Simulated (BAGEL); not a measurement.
# HF/cc-pVDZ (DC, density fitting with cc-pvdz-jkfit) run of PF3 (SMILES FP(F)F)

What is the energy difference between two shapes of PF3 at HF/cc-pVDZ (DC, density fitting with cc-pvdz-jkfit)? 

The calculation is run with BAGEL 1.2.2.

7 further runs of the same task are left out: 4 that didn't finish, 3 set aside as unsound or not needed.

## Step 1: Starting point

PF3: 4 atoms, total charge 0, spin state singlet. As SMILES, `FP(F)F`. The shape is that of a GFN2-xTB optimisation.

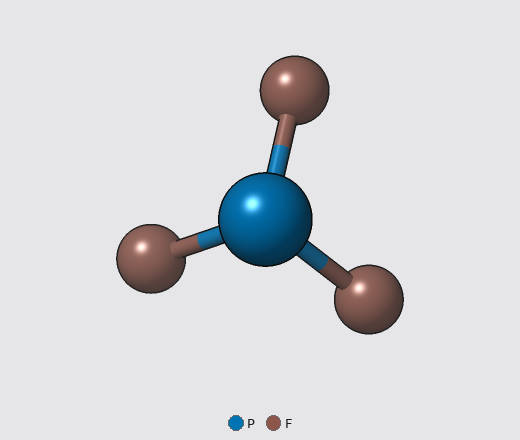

Viewed from a chosen angle; phosphorus blue, fluorine brown.

## Step 2: The energy at HF/cc-pVDZ (DC, density fitting with cc-pvdz-jkfit)

The input, input.json:

```json
{ "bagel": [

{
  "title": "molecule",
  "basis": "cc-pvdz.json",
  "df_basis": "cc-pvdz-jkfit",
  "angstrom": true,
  "geometry": [
    { "atom": "P", "xyz": [   -0.004630,    0.005090,    0.642290 ] },
    { "atom": "F", "xyz": [    1.349610,   -0.029560,   -0.203150 ] },
    { "atom": "F", "xyz": [   -0.648490,    1.180250,   -0.228190 ] },
    { "atom": "F", "xyz": [   -0.696500,   -1.155780,   -0.210950 ] }
  ]
},
{ "title": "hf" },
{ "title": "dhf", "gaunt": false, "breit": false }

]}
```

The basis set cc-pVDZ is read from a file made from the Basis Set Exchange's data (not shown).

Run with:

```
$ BAGEL_NUM_THREADS=1 BAGEL input.json > input.out
```

Standard output:

```text
* using 1 threads per process

  ===============================================================
  ===============================================================

  *** Geometry ***

  { "atom" : "P", "xyz" : [     -0.008749,      0.009619,      1.213752 ] },
  { "atom" : "F", "xyz" : [      2.550393,     -0.055860,     -0.383898 ] },
  { "atom" : "F", "xyz" : [     -1.225468,      2.230349,     -0.431217 ] },
  { "atom" : "F", "xyz" : [     -1.316194,     -2.184108,     -0.398638 ] },

  Number of auxiliary basis functions:      322

  Since a DF basis is specified, we compute 2- and 3-index integrals:
    o Being stored without compression. Storage requirement is 0.009 GB

  Number of basis functions:       60
  Number of electrons      :       42

    * METHOD: MOLECULE                             0.07

  *** RHF ***

  === Nuclear Repulsion ===
   189.1902982192

      * DIIS with orbital gradients will be used.

  === RHF iteration (cc-pvdz.json) ===
      0       -638.84343329          0.02536668           0.02
      1       -639.02050169          0.01702803           0.02
      2       -639.13606098          0.00094160           0.02
      3       -639.13706661          0.00033782           0.02
      4       -639.13718255          0.00007928           0.02
      5       -639.13719142          0.00001223           0.02
      6       -639.13719154          0.00000326           0.02
      7       -639.13719155          0.00000148           0.02
      8       -639.13719155          0.00000035           0.02
      9       -639.13719155          0.00000006           0.02
     10       -639.13719155          0.00000002           0.02
     11       -639.13719155          0.00000001           0.02
    * SCF iteration converged.

    * Permanent dipole moment:
           (    0.004230,    -0.007684,    -0.891528) a.u.

    * METHOD: HF                                   0.34

  *** Geometry (Relativistic) ***

  *** Dirac HF ***

  === Nuclear Repulsion ===
   189.1902982192

      * DIIS with orbital gradients will be used.

  === Dirac RHF iteration (cc-pvdz.json, RKB) ===
      0       -640.24427577          0.00025724           2.23
      1       -640.24426593          0.00000878           2.26
      2       -640.24426741          0.00000481           2.27
      3       -640.24426784          0.00000170           2.29
imaginary part of energy is nonzero!! Perhaps Fock is not Hermite for some reasons -1.149852899e-12
      4       -640.24426796          0.00000031           2.27
      5       -640.24426796          0.00000011           2.26
      6       -640.24426796          0.00000002           2.27
      7       -640.24426796          0.00000001           2.26
    * SCF iteration converged.

    * Permanent dipole moment: Dirac Hartree-Fock
           (    0.004284,    -0.007739,    -0.898716) a.u.

    * METHOD: DHF                                 20.87

  ===============================================================
```

Run time: 22 s. Hardware: 1 thread of Arm Neoverse V2, shared host; peak memory 0.4 GiB.

## Step 3: The distorted shape at the same level

The input, input.json:

```json
{ "bagel": [

{
  "title": "molecule",
  "basis": "cc-pvdz.json",
  "df_basis": "cc-pvdz-jkfit",
  "angstrom": true,
  "geometry": [
    { "atom": "P", "xyz": [   -0.053323,   -0.155236,    0.608886 ] },
    { "atom": "F", "xyz": [    1.413792,    0.029572,   -0.170585 ] },
    { "atom": "F", "xyz": [   -0.519298,    1.285323,   -0.070342 ] },
    { "atom": "F", "xyz": [   -0.723244,   -1.218669,   -0.317752 ] }
  ]
},
{
  "title": "hf"
},
{
  "title": "dhf",
  "gaunt": false,
  "breit": false
}

]}
```

The basis set cc-pVDZ is read from a file made from the Basis Set Exchange's data (not shown).

Run with:

```
$ BAGEL_NUM_THREADS=1 BAGEL input.json > input.out
```

Standard output:

```text
* using 1 threads per process

  ===============================================================
  ===============================================================

  *** Geometry ***

  { "atom" : "P", "xyz" : [     -0.100766,     -0.293354,      1.150628 ] },
  { "atom" : "F", "xyz" : [      2.671680,      0.055883,     -0.322359 ] },
  { "atom" : "F", "xyz" : [     -0.981331,      2.428908,     -0.132927 ] },
  { "atom" : "F", "xyz" : [     -1.366733,     -2.302951,     -0.600464 ] },

  Number of auxiliary basis functions:      322

  Since a DF basis is specified, we compute 2- and 3-index integrals:
    o Being stored without compression. Storage requirement is 0.009 GB

  Number of basis functions:       60
  Number of electrons      :       42

    * METHOD: MOLECULE                             0.06

  *** RHF ***

  === Nuclear Repulsion ===
   184.3827686436

      * DIIS with orbital gradients will be used.

  === RHF iteration (cc-pvdz.json) ===
      0       -638.81372254          0.02611264           0.02
      1       -638.99212294          0.01828025           0.02
      2       -639.12528601          0.00106370           0.02
      3       -639.12661043          0.00039919           0.02
      4       -639.12678199          0.00014391           0.02
      5       -639.12680269          0.00005350           0.02
      6       -639.12680520          0.00001369           0.02
      7       -639.12680539          0.00000183           0.02
      8       -639.12680540          0.00000051           0.02
      9       -639.12680540          0.00000013           0.02
     10       -639.12680540          0.00000006           0.02
     11       -639.12680540          0.00000002           0.02
     12       -639.12680540          0.00000001           0.02
    * SCF iteration converged.

    * Permanent dipole moment:
           (    0.291638,     0.411389,    -0.767282) a.u.

    * METHOD: HF                                   0.36

  *** Geometry (Relativistic) ***

  *** Dirac HF ***

  === Nuclear Repulsion ===
   184.3827686436

      * DIIS with orbital gradients will be used.

  === Dirac RHF iteration (cc-pvdz.json, RKB) ===
      0       -640.23389110          0.00025727           2.27
imaginary part of energy is nonzero!! Perhaps Fock is not Hermite for some reasons -2.261220048e-12
      1       -640.23388149          0.00000915           2.31
      2       -640.23388310          0.00000519           2.35
      3       -640.23388360          0.00000184           2.34
      4       -640.23388375          0.00000035           2.34
      5       -640.23388375          0.00000012           2.34
imaginary part of energy is nonzero!! Perhaps Fock is not Hermite for some reasons 1.10950021e-12
      6       -640.23388376          0.00000004           2.32
      7       -640.23388376          0.00000002           2.31
      8       -640.23388376          0.00000001           2.31
    * SCF iteration converged.

    * Permanent dipole moment: Dirac Hartree-Fock
           (    0.291934,     0.412356,    -0.775251) a.u.

    * METHOD: DHF                                 23.62

  ===============================================================
```

Wall time 24 s (1 thread of Arm Neoverse V2, shared host); peak memory 0.4 GiB.

## Step 4: What came out

At HF/cc-pVDZ (DC, density fitting with cc-pvdz-jkfit):

```
                              quantity          value
             first shape: total energy  -640.24427 Eh
            first shape: dipole moment         2.28 D
         distorted shape: total energy  -640.23388 Eh
        distorted shape: dipole moment         2.35 D
energy change with the atoms displaced       0.283 eV
```

**Reading.** With the atoms displaced the energy rises by 0.28 eV (27.3 kJ/mol). The first shape isn't relaxed at this level, so the change isn't measured from a minimum.
